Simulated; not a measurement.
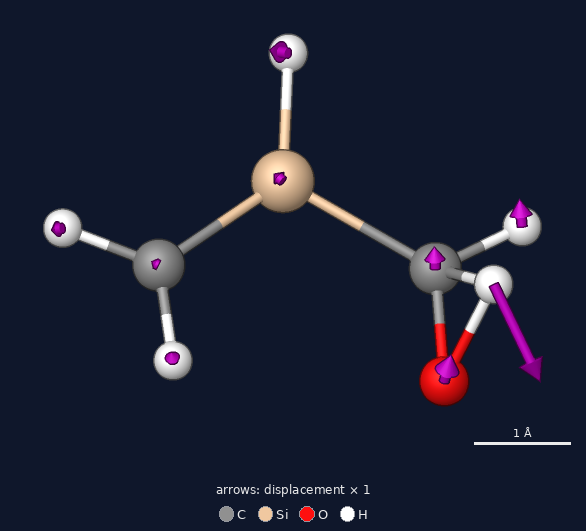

This is a relaxation of C2H5OSi (charge +1). The starting structure is drawn; purple arrows show the displacements, at their true length. The two geometries are superimposed by the best rigid fit.

The picture is a ball-and-stick view, seen from a free direction.



These are results of RKS PBE-D4/def2-SVP, not measurements.

Input
```yaml
crystal:
  periodic: [false, false, false]
  atoms:
    - {symbol: C, position_ang: [-0.863102, 1.509383, -0.309470]}
    - {symbol: Si, position_ang: [0.526722, 0.551829, -0.656118]}
    - {symbol: C, position_ang: [0.564912, -1.060545, 0.244217]}
    - {symbol: O, position_ang: [-0.373935, -1.399434, 1.043553]}
    - {symbol: H, position_ang: [-1.624410, 1.160052, 0.381589]}
    - {symbol: H, position_ang: [-1.045259, 2.484127, -0.751074]}
    - {symbol: H, position_ang: [1.675774, 0.792283, -1.534527]}
    - {symbol: H, position_ang: [1.390485, -1.768531, 0.118405]}
    - {symbol: H, position_ang: [0.782328, -1.176052, 1.275230]}
basis:
  gaussian: {orbitals: def2-SVP}
total_charge: 1
hamiltonian: {xc: pbe, dispersion: d4}
relax: {f_tol: 0.03, max_steps: 250}
```

Run as
```bash
dft run in.yaml --threads 2 --pin off --events-out ev --progress --plain --max-ram 4352MiB
```

Q: Which element moves most?

A: Hydrogen: up to 1.16 Å, against 0.36 Å for oxygen.

Q: What happened in the run?

A: After 10 geometry steps the energy has fallen by 87.0 kcal/mol. The largest force component goes from 7.1 to 0.014 eV/Å. The atom that moves furthest after the best rigid fit is H9 (1.16 Å). Largest moves by element: H 1.16 Å, O 0.36 Å, C 0.25 Å, Si 0.14 Å. Among the contacts that change: C3–H9 1.060 → 1.920 Å, O4–H9 1.200 → 0.988 Å, C1–Si2 1.723 → 1.750 Å, C1–H5 1.086 → 1.104 Å. Bonds break: C3–H9 (1.06 → 1.92 Å). Bond angles that change, for instance: C3–O4–H9 50.5° → 113.8°. Among other motions, groups turn about C3–O4 by about 65°.

The run behind this (9 atoms in its input) took 16 s of wall time on 2 threads of Arm Neoverse V1. The host was shared, and the program was a development build.
